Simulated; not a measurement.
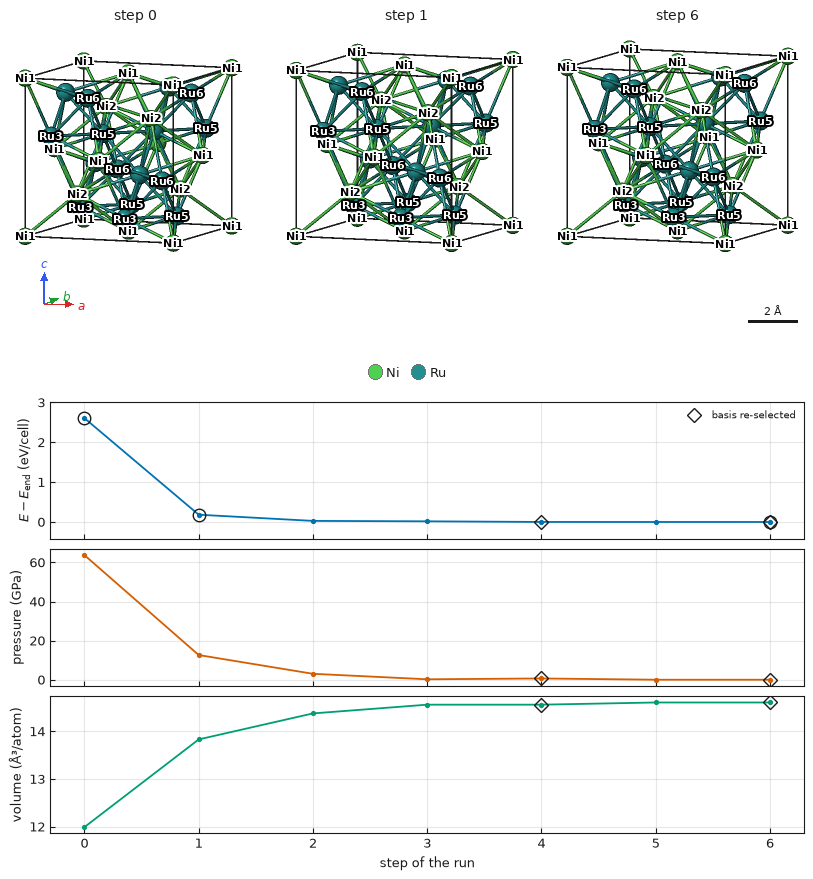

Frames of a relaxation of a crystal of NiRu2 (built on the cubic Laves (C15)_227 type) (coarse preliminary run), marked on the history of the run. The picture is a ball-and-stick view of the conventional cell (4 times the calculation's cell), seen slightly off an axis. Lengths and directions refer to the drawn axes.

Case: cubic Laves (C15) type (Fd-3m, No. 227).

Method: DFT PBE, scalar-relativistic, plane waves, PAW. Settings: plane-wave cutoff 420 eV; k-point mesh 4 × 4 × 4; occupations gaussian; smearing width 0.1 eV; collinear spin; cell and atoms relaxed; force threshold 0.04 eV/Å; at most 70 steps.

Q: What happens along the run?

A: After 4 accepted moves (6 points after the start) the energy has fallen by 2.607 eV per cell of the calculation. All forces vanish by symmetry, so only the cell relaxes. Pressure: 63.74 GPa at the start and 0.03 GPa at the end. At 2 points the geometry stayed and the basis and grid were re-selected for the new cell (energy shift of 16.1 meV per cell of the calculation at most each time). No atom moves by more than 0.005 Å relative to the cell. The drawn cell changes as follows: a = b = c 6.602 → 7.051 Å (+6.8 %); the volume changes by +21.8 %. Near-neighbour distances that change, for instance: Ni–Ni 2.859 → 3.053 Å, Ni–Ru 2.737 → 2.923 Å, Ru–Ru 2.334 → 2.493 Å. The space group stays Fd-3m (No. 227). The run took 26 s on 1 thread of Intel(R) Xeon(R) 6975P-C (Granite Rapids), on a shared host, peak memory 0.46 GiB. Energy changes below include the shifts from bases selected anew. From step 0 to 1: volume +15.3 %, energy −2.424 eV per cell of the calculation. From step 1 to 6: volume +5.6 %, energy −0.183 eV per cell of the calculation.

```tsv
step	E − E(0), meV/atom	pressure, GPa	volume, Å³/atom	note
0	0.00	63.74	11.991	
1	-404.00	12.65	13.832	
2	-429.91	3.06	14.377	
3	-431.69	0.26	14.561	
4	-434.38	0.68	14.561	same geometry, new basis
5	-434.46	0.04	14.607	
6	-434.50	0.03	14.607	same geometry, new basis
```
